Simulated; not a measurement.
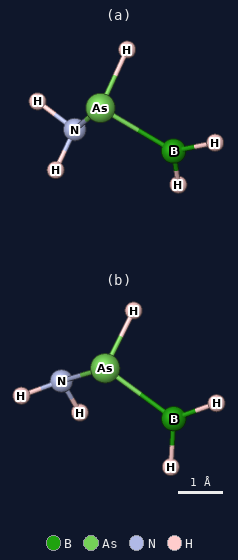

The structure of BAsNH5 (coarse preliminary run) before (top) and after (bottom) a relaxation, at one scale.

A ball-and-stick model, seen at a tilt.

The start comes from a force field.

These are results of RKS PBE-D4/def2-SVP, not measurements.

Input file:
```yaml
crystal:
  periodic: [false, false, false]
  atoms:
    - {symbol: B, position_ang: [-0.937600, 0.658000, -0.863900]}
    - {symbol: As, position_ang: [0.869100, 0.641100, -0.037500]}
    - {symbol: N, position_ang: [0.564200, -1.107800, 0.634100]}
    - {symbol: H, position_ang: [-1.525100, -0.283300, -1.039500]}
    - {symbol: H, position_ang: [-1.434100, 1.726600, -1.253200]}
    - {symbol: H, position_ang: [0.364200, 1.333900, 1.278200]}
    - {symbol: H, position_ang: [1.365900, -1.269700, 1.368500]}
    - {symbol: H, position_ang: [0.825700, -1.756000, -0.142500]}
basis:
  gaussian: {orbitals: def2-SVP}
hamiltonian: {xc: pbe, dispersion: d4}
relax: {f_tol: 0.03, max_steps: 200}
```

Launched with:
```bash
dft run in.yaml --threads 2 --pin off --events-out ev --progress --plain --max-ram 4352MiB
```

Q: What changed between the two?

A: The atom that moves furthest after the best rigid fit is H8 (1.02 Å). By element the largest moves are H 1.02 Å, N 0.44 Å, As 0.22 Å, B 0.08 Å. Among the contacts that change: B1–H4 1.123 → 1.217 Å, N3–H7 1.099 → 1.028 Å, As2–H6 1.570 → 1.534 Å, B1–H5 1.241 → 1.216 Å. Bond angles that change, for instance: B1–As2–N3 90.5° → 108.2°, N3–As2–H6 93.3° → 100.1°, B1–As2–H6 93.0° → 99.3°. Among other motions, groups turn about As2–N3 by about 75°, B1–As2 by about 20°. The energy falls by 10.9 kcal/mol in 11 accepted moves (15 points after the start). The largest force component goes from 3.2 to 0.012 eV/Å. The line search rejected the trial steps at points 5, 9, 11, 14 of the run, counted from 0.

Cost: the run behind this (8 atoms in its input) took 17 s (wall time) on 2 threads of Arm Neoverse V2. The host was shared, and the program was a development build.
